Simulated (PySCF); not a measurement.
# Single-point calculation, with input and output: C₂H₆Si

The run: single-point calculation of C₂H₆Si. Method and program: TPSS/6-311+G**, RKS (PySCF 2.14.0).

The geometry comes from this level: PBE0-D4/def2-TZVP.

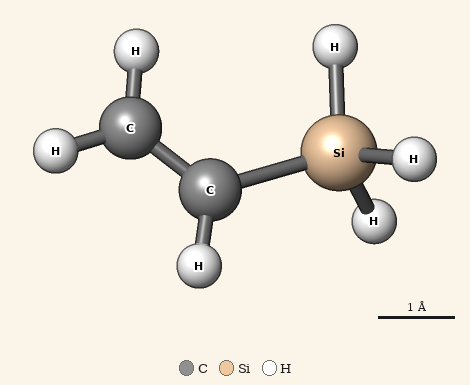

The structure as given in the input (ball-and-stick view, seen at a tilt). Bond lengths as drawn: C–C 1.33 Å, C–H 1.09 Å, C–Si 1.86 Å and H–Si 1.49 Å.

### Input file (input.py)
```python
from pyscf import gto, dft

mol = gto.M(
    atom=[
    ('C', (-0.713700, 0.870200, -1.048300)),
    ('C', (-0.071300, 0.712500, 0.105600)),
    ('Si', (0.560600, -0.932000, 0.700100)),
    ('H', (-0.905700, 0.033000, -1.713900)),
    ('H', (-1.076700, 1.838600, -1.381500)),
    ('H', (0.089400, 1.592000, 0.727600)),
    ('H', (2.035800, -0.893900, 0.893800)),
    ('H', (0.223400, -1.972400, -0.307300)),
    ('H', (-0.053200, -1.294300, 2.006700)),
],
    verbose=3,
    spin=0,
    basis='6-311+g**',
    max_memory=1860,
)

calc0 = dft.RKS(mol)
calc0.xc = 'tpss'
calc0.grids.level = 5
calc0.conv_tol = 1e-10
calc0.kernel()
if not calc0.converged:
    calc0 = calc0.newton().run(calc0.mo_coeff, calc0.mo_occ)

etot = calc0.e_tot
print(f'total energy: {etot:.8f} hartree')
```

Hardware: 1 thread of Arm Neoverse V1, 24 GiB of memory available, shared host.

Launch command:
```bash
OMP_NUM_THREADS=1 python input.py
```

### Output
```
[file] SyntaxWarning: invalid escape sequence '\W'
  S = {(paw_set(r)[0], bool(re.search(r"spin_orbit\W+true|paw_fr", str((r.get("files") or {}).get("input") or "")) or re.search("(?i)spin.orbit\W+(value\W+)?(true|yes)|value\W+spin-orbit", json.dumps(r.get("inputs"), default=str)))) for r in records}
converged SCF energy = -369.352476974585
total energy: -369.35247697 hartree
```

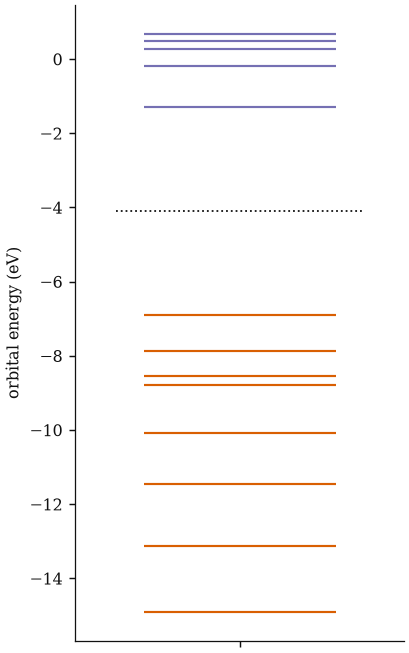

Orbital energies near the frontier; the dotted line parts filled from empty levels, and levels within 0.02 eV of each other stand side by side. Highest filled −6.91 eV, lowest empty −1.29 eV, 5.62 eV apart.

### Summary

```csv
quantity,value
outcome,converged
total energy,−369.352477 hartree
basis functions,110
HOMO,−6.91 eV
LUMO,−1.29 eV
dipole moment,0.68 D
wall time,62 s
peak memory,0.63 GiB
```
